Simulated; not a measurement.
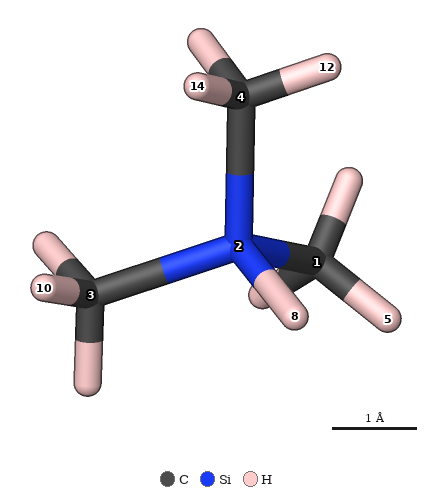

Figure 1. The structure as given in the input (stick view, seen at a tilt; atoms are numbered from 1 in the order of the input). Bond lengths as drawn: C–H 1.09 Å, C–Si 1.87 Å and H–Si 1.49 Å.

## Geometry relaxation of C₃H₁₀Si (part 1 of 2)

System: C₃H₁₀Si, SMILES C[SiH](C)C.
Method: HF/3-21G, RHF.

Figures and captions count atoms from 1; the log counts them from 0 in places.

## Input file
```yaml
crystal:
  periodic: [false, false, false]
  atoms:
    - {symbol: C, position_ang: [-0.956800, 1.082600, -1.038400]}
    - {symbol: Si, position_ang: [-0.338800, -0.014600, 0.348900]}
    - {symbol: C, position_ang: [1.239400, 0.684100, 1.077800]}
    - {symbol: C, position_ang: [-0.051300, -1.756700, -0.277600]}
    - {symbol: H, position_ang: [-1.948893, 1.481865, -0.813236]}
    - {symbol: H, position_ang: [-0.284623, 1.928866, -1.201093]}
    - {symbol: H, position_ang: [-1.025370, 0.523970, -1.976084]}
    - {symbol: H, position_ang: [-1.379500, -0.059300, 1.420400]}
    - {symbol: H, position_ang: [2.029000, 0.733500, 0.322800]}
    - {symbol: H, position_ang: [1.601800, 0.063500, 1.901200]}
    - {symbol: H, position_ang: [1.081800, 1.694100, 1.464300]}
    - {symbol: H, position_ang: [-0.968800, -2.184000, -0.689800]}
    - {symbol: H, position_ang: [0.706900, -1.767300, -1.065700]}
    - {symbol: H, position_ang: [0.291900, -2.413100, 0.526000]}
basis:
  gaussian: {orbitals: 3-21G.json}
hamiltonian: {xc: hf}
relax: {}
```

Command:
```bash
dft run input.yaml --threads 1 --pin off --max-ram 2610MiB --events-out events.jsonl --progress --plain --runs-dir runs
```

## Output
```
The last accepted step is kept in runs//last_step.txt (removed where the run ends without a failure and the disk answers)
Functional definition: HF
  name "HF"
  exchange = exact_x
  correlation = 0
783 factors; integrals over basis functions are off by at most 5.2e-4 eV
mean field evaluation 1: about -11051.4411 eV, gradient 2.7e1 eV
mean field evaluation 2: about -11051.4351 eV, gradient 2.7e1 eV
mean field evaluation 4: about -11053.2850 eV, gradient 1.9e0 eV
mean field evaluation 8: about -11053.2966 eV, gradient 7.5e-5 eV
mean field -11053.29656859 eV, -406.2011567020 hartree, gradient 2.4e-5 eV, S^2 0.000000; 0 other end points of the search recorded, 0 dependent functions left out
the calculation of the forces begins
reference -11053.29656859 eV, -406.2011567020 hartree; 21, 21 occupied and 39, 39 virtual orbitals, 783 factors
relax step   1: F+E_penalty+E_count = -11053.29656859 eV  Δ(F+E_penalty+E_count) = +0.000e0 eV  max|allowed force component| = 1.016e0 eV/Å  Δτ_max = 0.0000 Å  (23 SCF iters, accepted)
these checks for a lower state are left out or cut short: starts, cluster_reference, orbital_swaps, neighbouring_geometries, increment
783 factors; integrals over basis functions are off by at most 5.2e-4 eV
mean field evaluation 16: about -11053.3625 eV, gradient 2.9e-5 eV
mean field -11053.36251558 eV, -406.2035802095 hartree, gradient 2.9e-5 eV, S^2 0.000000; 0 other end points of the search recorded, 0 dependent functions left out
[... from here on the field's lines of each further geometry are left out, up to the last ...]
relax step   2: F+E_penalty+E_count = -11053.36251558 eV  Δ(F+E_penalty+E_count) = -6.595e-2 eV  max|allowed force component| = 4.266e-1 eV/Å  Δτ_max = 0.0497 Å  (19 SCF iters, accepted)
relax step   3: F+E_penalty+E_count = -11053.37316898 eV  Δ(F+E_penalty+E_count) = -1.065e-2 eV  max|allowed force component| = 6.662e-2 eV/Å  Δτ_max = 0.0162 Å  (20 SCF iters, accepted)
relax step   4: F+E_penalty+E_count = -11053.37366252 eV  Δ(F+E_penalty+E_count) = -4.935e-4 eV  max|allowed force component| = 2.430e-2 eV/Å  Δτ_max = 0.0056 Å  (20 SCF iters, accepted)
relax step   5: F+E_penalty+E_count = -11053.37372394 eV  Δ(F+E_penalty+E_count) = -6.142e-5 eV  max|allowed force component| = 2.289e-3 eV/Å  Δτ_max = 0.0019 Å  (21 SCF iters, accepted)
relax step   6: F+E_penalty+E_count = -11053.37378713 eV  Δ(F+E_penalty+E_count) = -6.319e-5 eV  max|allowed force component| = 9.573e-3 eV/Å  Δτ_max = 0.0224 Å  (19 SCF iters, accepted)
relax step   7: F+E_penalty+E_count = -11053.37382469 eV  Δ(F+E_penalty+E_count) = -3.755e-5 eV  max|allowed force component| = 2.678e-3 eV/Å  Δτ_max = 0.0051 Å  (21 SCF iters, accepted)
relax step   8: F+E_penalty+E_count = -11053.37259382 eV  Δ(F+E_penalty+E_count) = +1.231e-3 eV  max|allowed force component| = 3.169e-1 eV/Å  Δτ_max = 0.1935 Å  (25 SCF iters, rejected (line search))
relax step   9: F+E_penalty+E_count = -11053.37410006 eV  Δ(F+E_penalty+E_count) = -2.754e-4 eV  max|allowed force component| = 3.010e-2 eV/Å  Δτ_max = 0.0306 Å  (19 SCF iters, accepted)
relax step  10: F+E_penalty+E_count = -11053.37491254 eV  Δ(F+E_penalty+E_count) = -8.125e-4 eV  max|allowed force component| = 5.990e-2 eV/Å  Δτ_max = 0.0529 Å  (19 SCF iters, accepted)
relax step  11: F+E_penalty+E_count = -11053.37730737 eV  Δ(F+E_penalty+E_count) = -2.395e-3 eV  max|allowed force component| = 1.051e-1 eV/Å  Δτ_max = 0.0797 Å  (20 SCF iters, accepted)
relax step  12: F+E_penalty+E_count = -11053.36178279 eV  Δ(F+E_penalty+E_count) = +1.552e-2 eV  max|allowed force component| = 6.024e-1 eV/Å  Δτ_max = 0.1613 Å  (25 SCF iters, rejected (line search))
relax step  13: F+E_penalty+E_count = -11053.38213999 eV  Δ(F+E_penalty+E_count) = -4.833e-3 eV  max|allowed force component| = 6.369e-2 eV/Å  Δτ_max = 0.0807 Å  (19 SCF iters, accepted)
relax step  14: F+E_penalty+E_count = -11053.38737613 eV  Δ(F+E_penalty+E_count) = -5.236e-3 eV  max|allowed force component| = 1.580e-1 eV/Å  Δτ_max = 0.1000 Å  (19 SCF iters, accepted)
relax step  15: F+E_penalty+E_count = -11053.38927504 eV  Δ(F+E_penalty+E_count) = -1.899e-3 eV  max|allowed force component| = 3.884e-1 eV/Å  Δτ_max = 0.1463 Å  (25 SCF iters, accepted)
relax step  16: F+E_penalty+E_count = -11053.41381220 eV  Δ(F+E_penalty+E_count) = -2.454e-2 eV  max|allowed force component| = 1.731e-2 eV/Å  Δτ_max = 0.1917 Å  (25 SCF iters, accepted)
relax step  17: F+E_penalty+E_count = -11053.41262421 eV  Δ(F+E_penalty+E_count) = +1.188e-3 eV  max|allowed force component| = 5.504e-1 eV/Å  Δτ_max = 0.1685 Å  (24 SCF iters, rejected (line search))
relax step  18: F+E_penalty+E_count = -11053.41809785 eV  Δ(F+E_penalty+E_count) = -4.286e-3 eV  max|allowed force component| = 8.966e-2 eV/Å  Δτ_max = 0.0842 Å  (19 SCF iters, accepted)
relax step  19: F+E_penalty+E_count = -11053.42114542 eV  Δ(F+E_penalty+E_count) = -3.048e-3 eV  max|allowed force component| = 8.764e-2 eV/Å  Δτ_max = 0.1000 Å  (20 SCF iters, accepted)
relax step  20: F+E_penalty+E_count = -11053.41651329 eV  Δ(F+E_penalty+E_count) = +4.632e-3 eV  max|allowed force component| = 3.380e-1 eV/Å  Δτ_max = 0.1383 Å  (24 SCF iters, rejected (line search))
relax step  21: F+E_penalty+E_count = -11053.42273222 eV  Δ(F+E_penalty+E_count) = -1.587e-3 eV  max|allowed force component| = 6.228e-2 eV/Å  Δτ_max = 0.0636 Å  (19 SCF iters, accepted)
the calculation of the forces begins
reference -11053.42334913 eV, -406.2058158009 hartree; 21, 21 occupied and 39, 39 virtual orbitals, 783 factors
relax step  22: F+E_penalty+E_count = -11053.42334913 eV  Δ(F+E_penalty+E_count) = -6.169e-4 eV  max|allowed force component| = 1.753e-3 eV/Å  Δτ_max = 0.0223 Å  (20 SCF iters, accepted)
783 factors; integrals over basis functions are off by at most 7.0e-4 eV
mean field evaluation 128: about -11053.4116 eV, gradient 1.9e0 eV
```

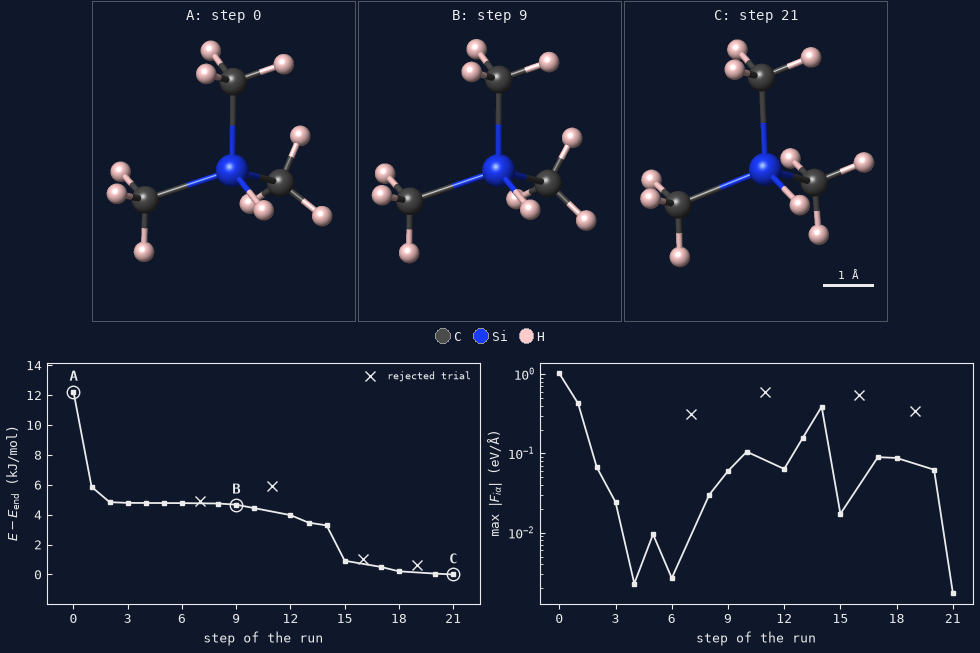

Figure 2. Frames of the relaxation (ball-and-stick view, seen at a tilt) above the curves, on which the letters mark them (the first geometry is step 0 here and step 1 in the log).

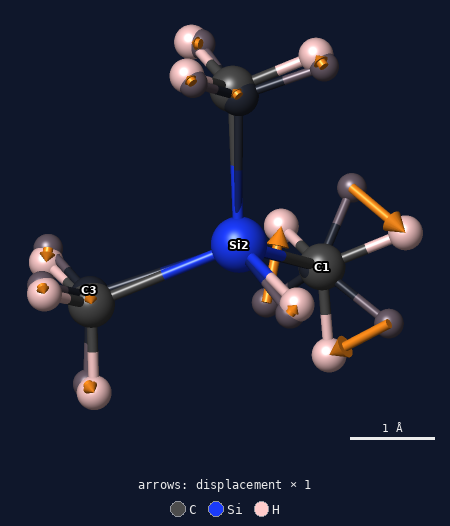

Figure 3. Start (faint) and end (solid) with the displacements as orange arrows, at true length (ball-and-stick view, seen at a tilt). The two geometries are laid on each other by the best rigid fit. After 21 geometry steps the energy has fallen by 12.2 kJ/mol. The largest force component goes from 1 to 0.0018 eV/Å. The line search rejected the trial steps at points 7, 11, 16, 19 (counted from 0) and went back. The largest moves after the best rigid fit, 0.94 Å, are those of H6 and H7. Largest moves by element: H 0.94 Å, C 0.12 Å, Si 0.04 Å. Among the contacts that change: C1–Si2 1.874 → 1.918 Å, C1–H5 1.093 → 1.086 Å. (Atoms are counted from 1 in the order of the input.)

```
mean field -11053.42334913 eV, -406.2058158009 hartree, gradient 3.3e-5 eV, S^2 0.000000; 1 other end points of the search recorded, 0 dependent functions left out
the calculation of the forces begins
reference -11053.42334913 eV, -406.2058158009 hartree; 21, 21 occupied and 39, 39 virtual orbitals, 783 factors
Total energy: -11053.42334913 eV, -406.2058158009 hartree
Atom 0 at    -0.987799     1.090640    -1.074496 Å, force     0.000998    -0.001164     0.000907 eV/Å
Atom 1 at    -0.360176    -0.046547     0.336596 Å, force     0.001452     0.000306    -0.001191 eV/Å
Atom 2 at     1.174144     0.729200     1.186379 Å, force    -0.000163    -0.000847    -0.001753 eV/Å
Atom 3 at     0.062999    -1.788237    -0.345777 Å, force     0.000050     0.001556    -0.000435 eV/Å
Atom 4 at    -1.273268     2.064646    -0.688615 Å, force     0.001747    -0.000022    -0.000579 eV/Å
Atom 5 at    -0.215671     1.239522    -1.824057 Å, force    -0.001564    -0.001681    -0.001077 eV/Å
Atom 6 at    -1.853457     0.656549    -1.565671 Å, force    -0.000947     0.001086     0.001061 eV/Å
Atom 7 at    -1.448269    -0.186387     1.354212 Å, force    -0.001441    -0.000438     0.001287 eV/Å
Atom 8 at     1.991232     0.843083     0.479563 Å, force     0.000504     0.000782     0.000559 eV/Å
Atom 9 at     1.521822     0.104317     2.003478 Å, force    -0.000458    -0.000061     0.000644 eV/Å
Atom 10 at     0.939508     1.709913     1.589066 Å, force    -0.000536     0.000040     0.000969 eV/Å
Atom 11 at    -0.807562    -2.245268    -0.806557 Å, force     0.000437    -0.000144    -0.000394 eV/Å
Atom 12 at     0.848037    -1.730713    -1.094480 Å, force     0.000268    -0.000263     0.000157 eV/Å
Atom 13 at     0.405174    -2.443218     0.449845 Å, force    -0.000348     0.000849    -0.000155 eV/Å
Dipole moment:     0.074686     0.009603    -0.069851 e Å
```

## Trajectory as extended XYZ (Å, eV, eV/Å), 22 frames, from step=1 to step=22
```
14
Properties=species:S:1:pos:R:3:forces:R:3 step=1 energy=-11053.29657
C    -0.9568    1.0826   -1.0384   -0.4315   0.6863  -0.8893
Si   -0.3388   -0.0146    0.3489   -0.5087  -0.0575   0.6114
C     1.2394    0.6841    1.0778    0.8944   0.3561   0.4704
C    -0.0513   -1.7567   -0.2776    0.1690  -1.0158  -0.2976
H    -1.9489    1.4819   -0.8132    0.2400  -0.0562  -0.1312
H    -0.2846    1.9289   -1.2011   -0.1900  -0.1695  -0.0075
H    -1.0254    0.5240   -1.9761   -0.0130   0.1993   0.1938
H    -1.3795   -0.0593    1.4204   -0.0245  -0.0311   0.0785
H     2.0290    0.7335    0.3228   -0.1432   0.0042   0.1846
H     1.6018    0.0635    1.9012   -0.0353   0.1674  -0.1730
H     1.0818    1.6941    1.4643    0.0660  -0.2136  -0.0750
H    -0.9688   -2.1840   -0.6898    0.2122   0.0636   0.0794
H     0.7069   -1.7673   -1.0657   -0.1651  -0.0350   0.1644
H     0.2919   -2.4131    0.5260   -0.0704   0.1019  -0.2088
14
Properties=species:S:1:pos:R:3:forces:R:3 step=2 energy=-11053.36252
C    -0.9779    1.1052   -1.0613   -0.1658   0.3001  -0.3974
Si   -0.3419   -0.0118    0.3472   -0.2151  -0.0679   0.3185
C     1.2581    0.6886    1.0980    0.4105   0.1982   0.1419
C    -0.0496   -1.7841   -0.2754    0.0842  -0.4266  -0.2011
H    -1.9645    1.5071   -0.8445    0.0495  -0.0470   0.0400
H    -0.3146    1.9506   -1.2288    0.0005  -0.0521   0.0416
H    -1.0508    0.5596   -1.9995    0.0219  -0.0118   0.0715
H    -1.3735   -0.0686    1.4314   -0.0104   0.0142  -0.0143
H     2.0488    0.7431    0.3518   -0.0491  -0.0093   0.0227
H     1.6220    0.0714    1.9165   -0.0681  -0.0015  -0.0541
H     1.1050    1.6928    1.4871   -0.0251  -0.0462  -0.0267
H    -0.9614   -2.2149   -0.6833    0.0242   0.0486   0.0256
H     0.7025   -1.8030   -1.0622   -0.0346   0.0196   0.0391
H     0.2943   -2.4386    0.5224   -0.0226   0.0816  -0.0073
14
Properties=species:S:1:pos:R:3:forces:R:3 step=3 energy=-11053.37317
C    -0.9826    1.1118   -1.0676   -0.0354   0.0543  -0.0666
Si   -0.3461   -0.0150    0.3558   -0.0072   0.0178  -0.0193
C     1.2694    0.6980    1.1028    0.0494   0.0089   0.0353
C    -0.0499   -1.7986   -0.2827    0.0120  -0.0585  -0.0045
H    -1.9673    1.5101   -0.8451   -0.0058  -0.0050   0.0153
H    -0.3150    1.9529   -1.2289    0.0121  -0.0107   0.0185
H    -1.0524    0.5609   -2.0007    0.0076  -0.0181   0.0118
H    -1.3830   -0.0661    1.4355    0.0273  -0.0078  -0.0134
H     2.0576    0.7498    0.3564   -0.0283  -0.0140  -0.0148
H     1.6244    0.0772    1.9195    0.0034  -0.0097   0.0121
H     1.1110    1.7003    1.4899   -0.0231  -0.0014  -0.0048
H    -0.9631   -2.2240   -0.6884   -0.0123   0.0179   0.0063
H     0.7023   -1.8148   -1.0669   -0.0035   0.0325   0.0110
H     0.2915   -2.4451    0.5198    0.0037  -0.0063   0.0132
14
Properties=species:S:1:pos:R:3:forces:R:3 step=4 energy=-11053.37366
C    -0.9852    1.1150   -1.0714    0.0097  -0.0063   0.0053
Si   -0.3452   -0.0137    0.3528   -0.0056  -0.0120   0.0243
C     1.2708    0.6964    1.1052   -0.0067   0.0037  -0.0130
C    -0.0489   -1.8004   -0.2809   -0.0016   0.0122  -0.0077
H    -1.9697    1.5120   -0.8460    0.0037  -0.0039   0.0039
H    -0.3152    1.9545   -1.2301   -0.0007  -0.0003  -0.0009
H    -1.0539    0.5612   -2.0027    0.0003   0.0001   0.0004
H    -1.3785   -0.0678    1.4342   -0.0015   0.0041  -0.0057
H     2.0552    0.7471    0.3552    0.0063   0.0024   0.0012
H     1.6259    0.0749    1.9217   -0.0069  -0.0011  -0.0050
H     1.1089    1.6986    1.4908    0.0023   0.0011   0.0009
H    -0.9636   -2.2227   -0.6861    0.0005  -0.0020  -0.0009
H     0.7029   -1.8114   -1.0650    0.0020  -0.0057  -0.0032
H     0.2931   -2.4463    0.5220   -0.0017   0.0077   0.0003
14
Properties=species:S:1:pos:R:3:forces:R:3 step=5 energy=-11053.37372
C    -0.9841    1.1140   -1.0705    0.0000   0.0006  -0.0006
Si   -0.3456   -0.0142    0.3540   -0.0008  -0.0008   0.0020
C     1.2704    0.6970    1.1044   -0.0005  -0.0001  -0.0004
C    -0.0492   -1.7998   -0.2816    0.0001   0.0008  -0.0001
H    -1.9685    1.5110   -0.8449    0.0003   0.0000   0.0000
H    -0.3142    1.9534   -1.2294   -0.0001  -0.0009   0.0005
H    -1.0531    0.5602   -2.0017    0.0001  -0.0002   0.0010
H    -1.3797   -0.0674    1.4344    0.0015   0.0004  -0.0023
H     2.0551    0.7476    0.3547   -0.0004  -0.0002  -0.0001
H     1.6251    0.0754    1.9209    0.0000   0.0003  -0.0001
H     1.1088    1.6992    1.4902    0.0000  -0.0003  -0.0001
H    -0.9638   -2.2224   -0.6868    0.0002   0.0002   0.0002
H     0.7028   -1.8112   -1.0657   -0.0002   0.0003   0.0003
H     0.2927   -2.4455    0.5215   -0.0001   0.0000  -0.0002
14
Properties=species:S:1:pos:R:3:forces:R:3 step=6 energy=-11053.37379
C    -0.9844    1.1135   -1.0707   -0.0012   0.0072  -0.0046
Si   -0.3459   -0.0149    0.3536   -0.0012  -0.0018   0.0016
C     1.2683    0.6978    1.1063   -0.0013   0.0003   0.0011
C    -0.0466   -1.7996   -0.2830    0.0014   0.0015  -0.0013
H    -1.9594    1.5282   -0.8354    0.0096  -0.0019  -0.0023
H    -0.3027    1.9409   -1.2441   -0.0066  -0.0091  -0.0001
H    -1.0742    0.5543   -1.9972   -0.0009   0.0043   0.0085
H    -1.3812   -0.0701    1.4330    0.0009  -0.0007  -0.0030
H     2.0537    0.7504    0.3575   -0.0005  -0.0003  -0.0003
H     1.6231    0.0757    1.9224   -0.0002   0.0006  -0.0006
H     1.1049    1.6993    1.4931    0.0003   0.0000  -0.0003
H    -0.9601   -2.2229   -0.6901    0.0002   0.0004   0.0007
H     0.7066   -1.8095   -1.0659   -0.0004   0.0001   0.0004
H     0.2948   -2.4456    0.5200    0.0002  -0.0004   0.0002
```

The run behind this (14 atoms in its input) took 19 s on one thread of Arm Neoverse V1. The host was shared, and the program was a development build.
